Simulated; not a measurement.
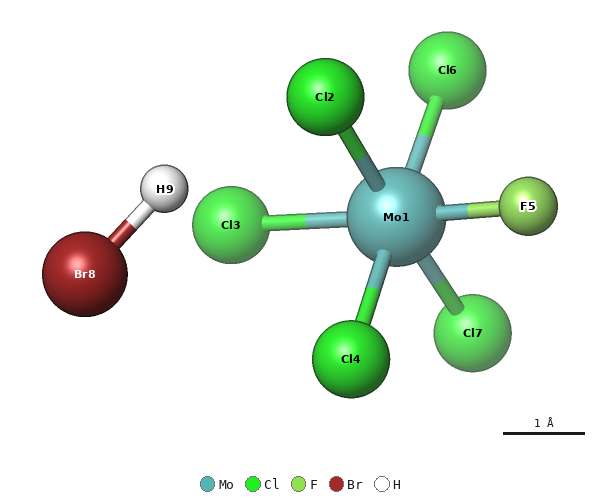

**Figure 1.** The starting structure (ball-and-stick view, seen at a tilt; atoms are numbered from 1 in the order of the input). Sticks mark near contacts.

**Run report: MoHBrCl₅F, nudged elastic band**

MoHBrCl₅F, computed with RKS PBE/def2-SVP.

It belongs to a series of runs on one base structure; here: band between the two ends. Figures and captions count atoms from 1; the log counts them from 0 in places.

The input:
```yaml
crystal:
  periodic: [false, false, false]
  atoms:
    - { symbol: Mo, position_ang: [-0.121312, -0.198753, -0.190703] }
    - { symbol: Cl, position_ang: [-0.02763, -0.090583, 2.161055] }
    - { symbol: Cl, position_ang: [2.172992, -0.222447, -0.284829] }
    - { symbol: Cl, position_ang: [-0.139787, 2.105911, -0.264509] }
    - { symbol: F, position_ang: [-1.981909, -0.17647, -0.038466] }
    - { symbol: Cl, position_ang: [-0.205774, -2.505481, -0.049578] }
    - { symbol: Cl, position_ang: [-0.306973, -0.308552, -2.485192] }
    - { symbol: Br, position_ang: [2.457867, 2.734154, 2.115715] }
    - { symbol: H, position_ang: [1.561626, 1.65112, 2.462908] }
basis:
  gaussian: { orbitals: def2-SVP }
hamiltonian:
  xc: pbe
neb:
  order_check: false
  images: 7
  f_tol: 0.05
  max_iterations: 55
  final_atoms:
    - { symbol: Mo, position_ang: [0.29630668, 0.13833271, -0.46102401] }
    - { symbol: Cl, position_ang: [0.98684878, 1.38122994, 3.74985827] }
    - { symbol: Cl, position_ang: [2.07488367, -1.29402153, -0.08274732] }
    - { symbol: Cl, position_ang: [-1.53822948, 1.53048487, -0.69798504] }
    - { symbol: F, position_ang: [-0.26851582, -0.19472571, 1.32560657] }
    - { symbol: Cl, position_ang: [-1.01131467, -1.66680686, -1.10298931] }
    - { symbol: Cl, position_ang: [0.93683018, 0.48117331, -2.64008194] }
    - { symbol: Br, position_ang: [1.62914797, 2.02679565, 0.36624433] }
    - { symbol: H, position_ang: [0.30314268, 0.58643663, 2.96951945] }
  initial_path:
    images:
      - { positions_ang: [[-0.121312, -0.198753, -0.190703], [-0.02763, -0.090583, 2.161055], [2.172992, -0.222447, -0.284829], [-0.139787, 2.105911, -0.264509], [-1.981909, -0.17647, -0.038466], [-0.205774, -2.505481, -0.049578], [-0.306973, -0.308552, -2.485192], [2.457867, 2.734154, 2.115715], [1.561626, 1.65112, 2.462908]] }
      - { positions_ang: [[-0.09202086, -0.14977444, -0.14135355], [-0.01413113, -0.06400948, 2.28740503], [2.20616905, -0.16725249, -0.21857476], [-0.10621574, 2.15620945, -0.20073169], [-1.92993942, -0.13328627, -0.02209819], [-0.15502872, -2.45730632, -0.03148616], [-0.23789112, -0.23615095, -2.43966826], [2.30295091, 2.52918493, 1.79977828], [1.43520702, 1.51128456, 2.39313029]] }
      - { positions_ang: [[-0.06272971, -0.10079587, -0.0920041], [-0.00063226, -0.03743597, 2.41375506], [2.2393461, -0.11205798, -0.15232052], [-0.07264447, 2.2065079, -0.13695438], [-1.87796983, -0.09010253, -0.00573038], [-0.10428345, -2.40913164, -0.01339431], [-0.16880923, -0.16374989, -2.39414452], [2.14803483, 2.32421587, 1.48384156], [1.30878803, 1.37144912, 2.32335258]] }
      - { positions_ang: [[-0.03343857, -0.05181731, -0.04265464], [0.01286661, -0.01086245, 2.54010508], [2.27252315, -0.05686347, -0.08606628], [-0.03907321, 2.25680634, -0.07317707], [-1.82600025, -0.0469188, 0.01063744], [-0.05353817, -2.36095696, 0.00469753], [-0.09972735, -0.09134884, -2.34862077], [1.99311874, 2.1192468, 1.16790484], [1.18236905, 1.23161369, 2.25357487]] }
      - { positions_ang: [[-0.00414742, -0.00283874, 0.00669481], [0.02636548, 0.01571107, 2.66645511], [2.3057002, -0.00166896, -0.01981204], [-0.00550194, 2.30710479, -0.00939976], [-1.77403066, -0.00373507, 0.02700525], [-0.0027929, -2.31278228, 0.02278937], [-0.03064547, -0.01894779, -2.30309703], [1.83820265, 1.91427773, 0.85196812], [1.05595007, 1.09177825, 2.18379716]] }
      - { positions_ang: [[0.0709661, 0.03245412, -0.11023489], [0.26648631, 0.35709079, 2.9373059], [2.24799607, -0.32475711, -0.03554586], [-0.38868383, 2.11294981, -0.18154608], [-1.39765195, -0.05148273, 0.35165558], [-0.25492334, -2.15128842, -0.2586553], [0.21122344, 0.10608248, -2.38734326], [1.78593898, 1.94240721, 0.73053717], [0.86774822, 0.96544284, 2.38022773]] }
      - { positions_ang: [[0.14607963, 0.06774698, -0.2271646], [0.50660713, 0.69847051, 3.20815669], [2.19029193, -0.64784525, -0.05127968], [-0.77186571, 1.91879483, -0.3536924], [-1.02127324, -0.09923039, 0.67630591], [-0.50705379, -1.98979457, -0.54009997], [0.45309236, 0.23111276, -2.47158948], [1.73367531, 1.97053669, 0.60910623], [0.67954637, 0.83910744, 2.5766583]] }
      - { positions_ang: [[0.22119316, 0.10303984, -0.3440943], [0.74672795, 1.03985022, 3.47900748], [2.1325878, -0.97093339, -0.0670135], [-1.15504759, 1.72463985, -0.52583872], [-0.64489453, -0.14697805, 1.00095624], [-0.75918423, -1.82830071, -0.82154464], [0.69496127, 0.35614303, -2.55583571], [1.68141164, 1.99866617, 0.48767528], [0.49134453, 0.71277203, 2.77308888]] }
      - { positions_ang: [[0.29630668, 0.13833271, -0.46102401], [0.98684878, 1.38122994, 3.74985827], [2.07488367, -1.29402153, -0.08274732], [-1.53822948, 1.53048487, -0.69798504], [-0.26851582, -0.19472571, 1.32560657], [-1.01131467, -1.66680686, -1.10298931], [0.93683018, 0.48117331, -2.64008194], [1.62914797, 2.02679565, 0.36624433], [0.30314268, 0.58643663, 2.96951945]] }
```

Run on 4 threads of Arm Neoverse V2, 24 GiB of memory available, shared host.

Command:
```bash
dft run input.yaml --threads 4 --pin off --max-ram 5120MiB --backend cpu --events-out ev --progress --plain --runs-dir out
```

The program's output:
```
Engine: dft, aarch64-unknown-linux-gnu
Functional definition: PBE
  parameter kappa = 0.804
  parameter beta = 0.06672455060314922
  exchange = pbe_x(kappa = kappa, mu = beta*pi^2/3)
  correlation = pbe_c(beta = beta)
1829 factors; their error is unknown
mean field evaluation 1: about -137182.3475 eV, gradient 4.8e1 eV
mean field evaluation 2: about -136882.3750 eV, gradient 3.3e2 eV
mean field evaluation 4: about -137179.9977 eV, gradient 5.5e1 eV
mean field evaluation 8: about -137186.9543 eV, gradient 1.0e-1 eV
mean field evaluation 16: about -137158.0340 eV, gradient 6.7e1 eV
mean field -137186.82105512 eV, -5041.5226852085 hartree, gradient 1.2e-5 eV, S^2 0.000000; 0 other end points of the search recorded, 0 dependent functions left out
the calculation of the forces begins
reference -137186.82112892 eV, -5041.5226879207 hartree; 72, 72 occupied and 100, 100 virtual orbitals, 1829 factors
1829 factors; their error is unknown
mean field evaluation 32: about -137182.9387 eV, gradient 4.5e1 eV
mean field evaluation 64: about -137179.3537 eV, gradient 2.1e1 eV
mean field -137186.83507212 eV, -5041.5232003238 hartree, gradient 1.5e-5 eV, S^2 0.000000; 4 other end points of the search recorded, 0 dependent functions left out
[... from here on the field's lines of each further geometry are left out, up to the last ...]
NEB iter   1: max|band force component| = 1.429e2 eV/Å  barrier→ = 31.6810 eV  barrier← = 31.6951 eV  Δτ_max = 0.2000 Å  (1459 SCF iters)
NEB iter   2: max|band force component| = 3.745e1 eV/Å  barrier→ = 7.4866 eV  barrier← = 7.5006 eV  Δτ_max = 0.2000 Å  (329 SCF iters)
NEB iter   3: max|band force component| = 2.139e1 eV/Å  barrier→ = 4.0075 eV  barrier← = 4.0215 eV  Δτ_max = 0.1992 Å  (345 SCF iters)
NEB iter   4: max|band force component| = 7.552e0 eV/Å  barrier→ = 2.3896 eV  barrier← = 2.4036 eV  Δτ_max = 0.2000 Å  (344 SCF iters)
NEB iter   5: max|band force component| = 3.028e0 eV/Å  barrier→ = 1.9679 eV  barrier← = 1.9819 eV  Δτ_max = 0.2000 Å  (342 SCF iters)
NEB iter   6: max|band force component| = 2.425e0 eV/Å  barrier→ = 1.7844 eV  barrier← = 1.7984 eV  Δτ_max = 0.2000 Å  (335 SCF iters)
NEB iter   7: max|band force component| = 1.796e0 eV/Å  barrier→ = 1.5494 eV  barrier← = 1.5635 eV  Δτ_max = 0.1014 Å  (318 SCF iters)
NEB iter   8: max|band force component| = 1.279e0 eV/Å  barrier→ = 1.4685 eV  barrier← = 1.4825 eV  Δτ_max = 0.0994 Å  (291 SCF iters)
NEB iter   9: max|band force component| = 6.467e-1 eV/Å  barrier→ = 1.4323 eV  barrier← = 1.4464 eV  Δτ_max = 0.1039 Å  (297 SCF iters)
NEB iter  10: max|band force component| = 3.452e-1 eV/Å  barrier→ = 1.4215 eV  barrier← = 1.4355 eV  CI = image 2  Δτ_max = 0.1023 Å  (274 SCF iters)
NEB iter  11: max|band force component| = 3.182e-1 eV/Å  barrier→ = 1.4223 eV  barrier← = 1.4363 eV  CI = image 2  Δτ_max = 0.1017 Å  (286 SCF iters)
NEB iter  12: max|band force component| = 3.174e-1 eV/Å  barrier→ = 1.4061 eV  barrier← = 1.4202 eV  CI = image 2  Δτ_max = 0.0506 Å  (274 SCF iters)
NEB iter  13: max|band force component| = 3.152e-1 eV/Å  barrier→ = 1.3931 eV  barrier← = 1.4071 eV  CI = image 2  Δτ_max = 0.1019 Å  (256 SCF iters)
NEB iter  14: max|band force component| = 2.910e-1 eV/Å  barrier→ = 1.3572 eV  barrier← = 1.3712 eV  CI = image 2  Δτ_max = 0.2000 Å  (278 SCF iters)
NEB iter  15: max|band force component| = 3.325e-1 eV/Å  barrier→ = 1.2552 eV  barrier← = 1.2692 eV  CI = image 2  Δτ_max = 0.1016 Å  (299 SCF iters)
NEB iter  16: max|band force component| = 2.570e-1 eV/Å  barrier→ = 1.1973 eV  barrier← = 1.2114 eV  CI = image 2  Δτ_max = 0.1024 Å  (269 SCF iters)
NEB iter  17: max|band force component| = 2.863e-1 eV/Å  barrier→ = 1.1429 eV  barrier← = 1.1569 eV  CI = image 2  Δτ_max = 0.2000 Å  (264 SCF iters)
NEB iter  18: max|band force component| = 3.136e-1 eV/Å  barrier→ = 1.0730 eV  barrier← = 1.0870 eV  CI = image 2  Δτ_max = 0.1613 Å  (282 SCF iters)
NEB iter  19: max|band force component| = 2.663e-1 eV/Å  barrier→ = 1.0419 eV  barrier← = 1.0560 eV  CI = image 2  Δτ_max = 0.1962 Å  (278 SCF iters)
NEB iter  20: max|band force component| = 2.206e-1 eV/Å  barrier→ = 1.0199 eV  barrier← = 1.0340 eV  CI = image 2  Δτ_max = 0.1795 Å  (265 SCF iters)
NEB iter  21: max|band force component| = 2.058e-1 eV/Å  barrier→ = 1.0279 eV  barrier← = 1.0419 eV  CI = image 2  Δτ_max = 0.1971 Å  (265 SCF iters)
NEB iter  22: max|band force component| = 1.732e-1 eV/Å  barrier→ = 1.0167 eV  barrier← = 1.0307 eV  CI = image 2  Δτ_max = 0.1012 Å  (254 SCF iters)
NEB iter  23: max|band force component| = 1.060e-1 eV/Å  barrier→ = 1.0134 eV  barrier← = 1.0274 eV  CI = image 2  Δτ_max = 0.1014 Å  (254 SCF iters)
NEB iter  24: max|band force component| = 8.863e-2 eV/Å  barrier→ = 1.0116 eV  barrier← = 1.0256 eV  CI = image 2  Δτ_max = 0.1013 Å  (264 SCF iters)
NEB iter  25: max|band force component| = 8.680e-2 eV/Å  barrier→ = 1.0094 eV  barrier← = 1.0235 eV  CI = image 2  Δτ_max = 0.1014 Å  (256 SCF iters)
NEB iter  26: max|band force component| = 7.465e-2 eV/Å  barrier→ = 1.0067 eV  barrier← = 1.0207 eV  CI = image 2  Δτ_max = 0.1009 Å  (256 SCF iters)
NEB iter  27: max|band force component| = 7.013e-2 eV/Å  barrier→ = 1.0029 eV  barrier← = 1.0170 eV  CI = image 2  Δτ_max = 0.1009 Å  (258 SCF iters)
NEB iter  28: max|band force component| = 1.056e-1 eV/Å  barrier→ = 0.9975 eV  barrier← = 1.0115 eV  CI = image 2  Δτ_max = 0.0504 Å  (274 SCF iters)
NEB iter  29: max|band force component| = 1.421e-1 eV/Å  barrier→ = 0.9941 eV  barrier← = 1.0081 eV  CI = image 2  Δτ_max = 0.0251 Å  (254 SCF iters)
NEB iter  30: max|band force component| = 5.924e-2 eV/Å  barrier→ = 0.9919 eV  barrier← = 1.0059 eV  CI = image 2  Δτ_max = 0.0500 Å  (259 SCF iters)
the calculation of the forces begins
reference -137186.82516435 eV, -5041.5228362200 hartree; 72, 72 occupied and 100, 100 virtual orbitals, 1829 factors
1829 factors; their error is unknown
mean field evaluation 2304: about -137166.9313 eV, gradient 4.1e1 eV
mean field -137185.83142106 eV, -5041.4863168277 hartree, gradient 1.4e-5 eV, S^2 0.000000; 5 other end points of the search recorded, 0 dependent functions left out
the calculation of the forces begins
reference -137185.83149446 eV, -5041.4863195250 hartree; 72, 72 occupied and 100, 100 virtual orbitals, 1829 factors
NEB iter  31: max|band force component| = 4.969e-2 eV/Å  barrier→ = 0.9896 eV  barrier← = 1.0037 eV  CI = image 2  Δτ_max = 0.0000 Å  (1289 SCF iters)
```

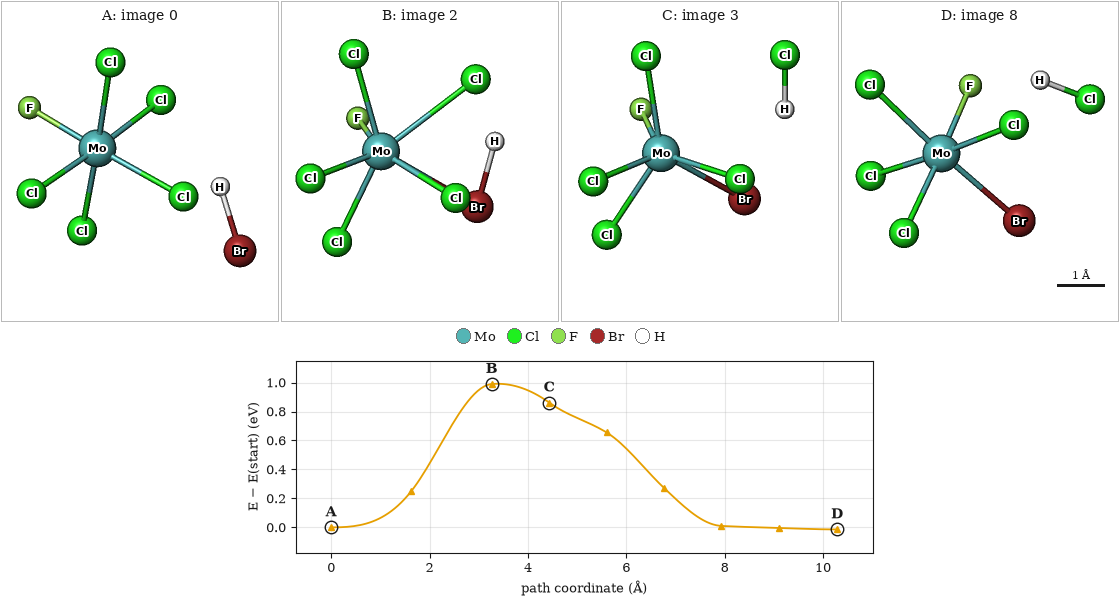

**Figure 2.** Images of the last band (counted from 0; ball-and-stick, seen at a tilt) above the energy along the path; the line is a cubic interpolation that uses the forces. The highest image is number 2, 0.990 eV above the start and 1.004 eV above the end (the climbing image); the end lies 0.014 eV below the start. The path is 10.29 Å long. The band converged in 31 iterations.

```
Total energy: -137185.83149446 eV, -5041.4863195250 hartree
Atom 0 at     0.140587     0.110458    -0.126960 Å, force    -0.010496    -0.018985    -0.016211 eV/Å
Atom 1 at     0.779661    -0.741823     2.239980 Å, force     0.006355     0.031559    -0.027547 eV/Å
Atom 2 at     2.405248     0.032988    -0.305776 Å, force     0.016221     0.003290    -0.000685 eV/Å
Atom 3 at    -0.172773     2.154090    -1.199279 Å, force     0.006183    -0.013663     0.034939 eV/Å
Atom 4 at    -1.344408     0.646074     0.840035 Å, force    -0.008685    -0.000171     0.012604 eV/Å
Atom 5 at    -0.770452    -2.025779     0.034006 Å, force    -0.014953     0.019121     0.008706 eV/Å
Atom 6 at     0.078139    -0.556781    -2.373576 Å, force     0.016095    -0.011131    -0.002200 eV/Å
Atom 7 at     1.159542     2.401817     1.855546 Å, force    -0.005986    -0.028434     0.022087 eV/Å
Atom 8 at     1.133554     0.967853     2.462424 Å, force    -0.004735     0.018413    -0.031694 eV/Å
Dipole moment:     0.167226     0.021327    -0.075361 e Å
this run last wrote the band of iteration 31 to [file]
```

The last band as extended XYZ (Å, eV, eV/Å):
```
9
Properties=species:S:1:pos:R:3:forces:R:3 image=0 energy=-137186.82106
Mo   -0.1213   -0.1988   -0.1907    0.0080  -0.0025   0.0111
Cl   -0.0276   -0.0906    2.1611   -0.0013   0.0008  -0.0069
Cl    2.1730   -0.2224   -0.2848    0.0003  -0.0019  -0.0006
Cl   -0.1398    2.1059   -0.2645   -0.0018   0.0001   0.0011
F    -1.9819   -0.1765   -0.0385   -0.0041   0.0033  -0.0027
Cl   -0.2058   -2.5055   -0.0496    0.0024  -0.0014   0.0000
Cl   -0.3070   -0.3086   -2.4852   -0.0028   0.0015  -0.0019
Br    2.4579    2.7342    2.1157   -0.0034  -0.0047  -0.0008
H     1.5616    1.6511    2.4629    0.0027   0.0048   0.0007
9
Properties=species:S:1:pos:R:3:forces:R:3 image=1 energy=-137186.56930
Mo    0.0449   -0.1878   -0.2197   -0.0232  -0.1224  -0.0228
Cl    0.6062   -0.4131    2.1021   -0.0730   0.1287  -0.0641
Cl    2.3151   -0.3799   -0.5141   -0.0254  -0.1411  -0.0665
Cl    0.2233    2.0888   -0.5213    0.1476  -0.0329   0.2607
F    -1.6276    0.2899    0.4429   -0.1188  -0.1243  -0.1591
Cl   -0.6083   -2.3941   -0.0739    0.0783  -0.1554  -0.0615
Cl   -0.3074   -0.4336   -2.4815   -0.1382   0.0388  -0.0496
Br    1.5133    2.9304    2.2630    0.1189   0.2093   0.1663
H     1.2496    1.4885    2.4290    0.0337   0.1993  -0.0035
9
Properties=species:S:1:pos:R:3:forces:R:3 image=2 energy=-137185.83142
Mo    0.1406    0.1105   -0.1270   -0.0105  -0.0190  -0.0162
Cl    0.7797   -0.7418    2.2400    0.0064   0.0316  -0.0275
Cl    2.4052    0.0330   -0.3058    0.0162   0.0033  -0.0007
Cl   -0.1728    2.1541   -1.1993    0.0062  -0.0137   0.0349
F    -1.3444    0.6461    0.8400   -0.0087  -0.0002   0.0126
Cl   -0.7705   -2.0258    0.0340   -0.0150   0.0191   0.0087
Cl    0.0781   -0.5568   -2.3736    0.0161  -0.0111  -0.0022
Br    1.1595    2.4018    1.8555   -0.0060  -0.0284   0.0221
H     1.1336    0.9679    2.4624   -0.0047   0.0184  -0.0317
9
Properties=species:S:1:pos:R:3:forces:R:3 image=3 energy=-137185.95952
Mo    0.1642    0.3422   -0.2756    0.0173   0.0639  -0.0308
Cl    0.8259   -0.7211    2.9392    0.0339   0.0459   0.1518
Cl    2.3700   -0.2002   -0.1611   -0.0096  -0.0411   0.0230
Cl   -0.3886    2.2833   -1.4227   -0.0663   0.0337  -0.0534
F    -1.3517    0.6976    0.7294   -0.0116  -0.0018  -0.0027
Cl   -0.5372   -1.8414    0.0443    0.0460   0.0667   0.0112
Cl    0.2441   -0.4095   -2.4865    0.0125   0.0417  -0.0307
Br    1.0558    2.2601    1.3634   -0.0134  -0.0496  -0.1354
H     1.0265    0.5778    2.6960   -0.0087  -0.1594   0.0670
9
Properties=species:S:1:pos:R:3:forces:R:3 image=4 energy=-137186.16570
Mo    0.1819    0.3777   -0.3866    0.0077   0.0088  -0.0229
Cl    0.7861   -0.5765    3.3778    0.0050   0.0167   0.0776
Cl    2.2486   -0.5330    0.0888   -0.0305  -0.0550   0.0346
Cl   -0.9081    2.1081   -1.4849   -0.1024  -0.0215  -0.0049
F    -1.1866    0.6387    0.8514    0.0276  -0.0191   0.0315
Cl   -0.6553   -1.7690   -0.2295   -0.0295   0.0178  -0.0551
Cl    0.7051   -0.1705   -2.5793    0.0728   0.0578  -0.0209
Br    1.2264    2.3053    0.9101    0.0411   0.0037  -0.0749
H     1.0111    0.6083    2.8785    0.0082  -0.0092   0.0349
9
Properties=species:S:1:pos:R:3:forces:R:3 image=5 energy=-137186.54917
Mo    0.1943    0.3593   -0.4430    0.0077   0.0037  -0.0132
Cl    0.8802   -0.4254    3.6176    0.0286   0.0155   0.0767
Cl    2.0561   -0.7191    0.3981   -0.0725  -0.0687   0.0984
Cl   -1.3368    1.7458   -1.4834   -0.1312  -0.0906   0.0122
F    -0.8676    0.5234    1.0897    0.1098  -0.0299   0.0832
Cl   -0.8605   -1.6922   -0.5682   -0.0875   0.0354  -0.1361
Cl    1.0438    0.0623   -2.5642    0.1116   0.1114  -0.0072
Br    1.3537    2.4182    0.3774    0.0510   0.0224  -0.1595
H     0.9458    0.7166    3.0024   -0.0175   0.0007   0.0455
9
Properties=species:S:1:pos:R:3:forces:R:3 image=6 energy=-137186.81095
Mo    0.2521    0.3556   -0.4701    0.0126   0.0176  -0.0153
Cl    1.2638    0.0057    3.8152    0.0185   0.0088   0.0120
Cl    2.0047   -0.8044    0.4769   -0.0092  -0.0048   0.0029
Cl   -1.5736    1.5034   -1.3166   -0.0019   0.0048   0.0017
F    -0.5217    0.5367    1.2525   -0.0027   0.0044   0.0078
Cl   -0.9131   -1.6336   -0.6945   -0.0035  -0.0077   0.0048
Cl    1.1446    0.1613   -2.5766    0.0085   0.0025   0.0063
Br    1.4316    2.4858   -0.0570   -0.0043  -0.0003  -0.0186
H     0.3207    0.3784    2.9966   -0.0181  -0.0253  -0.0016
9
Properties=species:S:1:pos:R:3:forces:R:3 image=7 energy=-137186.82509
Mo    0.2208    0.2283   -0.4446   -0.0121   0.0027   0.0358
Cl    1.4204    0.8237    3.6467   -0.0084   0.0056  -0.0063
Cl    1.9247   -1.1087    0.3654   -0.0037   0.0012   0.0008
Cl   -1.5681    1.5259   -1.1365   -0.0021   0.0004   0.0022
F    -0.5839    0.1441    1.2770    0.0148  -0.0197  -0.0295
Cl   -0.9770   -1.6751   -1.0077   -0.0106  -0.0007   0.0047
Cl    1.1807    0.3149   -2.5266    0.0097   0.0086  -0.0026
Br    1.4125    2.2387    0.3215    0.0084   0.0017  -0.0089
H     0.3791    0.4972    2.9311    0.0040   0.0002   0.0037
9
Properties=species:S:1:pos:R:3:forces:R:3 image=8 energy=-137186.83507
Mo    0.2963    0.1383   -0.4610   -0.0106  -0.0048   0.0115
Cl    0.9868    1.3812    3.7499   -0.0172  -0.0169  -0.0182
Cl    2.0749   -1.2940   -0.0827   -0.0044   0.0029  -0.0022
Cl   -1.5382    1.5305   -0.6980    0.0027   0.0048   0.0027
F    -0.2685   -0.1947    1.3256    0.0084  -0.0004  -0.0200
Cl   -1.0113   -1.6668   -1.1030    0.0027  -0.0042   0.0037
Cl    0.9368    0.4812   -2.6401    0.0031   0.0025   0.0076
Br    1.6291    2.0268    0.3662   -0.0003  -0.0027  -0.0039
H     0.3031    0.5864    2.9695    0.0156   0.0190   0.0189
```

Summary:

| quantity | value |
| --- | --- |
| outcome | converged |
| highest image above the start | 0.990 eV |
| highest image above the end | 1.004 eV |
| wall time | 16 min (CPU time 62 min) |
| peak memory | 0.4 GiB |

Remarks:

The run takes a singlet; with an open-shell metal another spin state may lie lower. Whether the highest image is a saddle point, and of what order, was not checked.
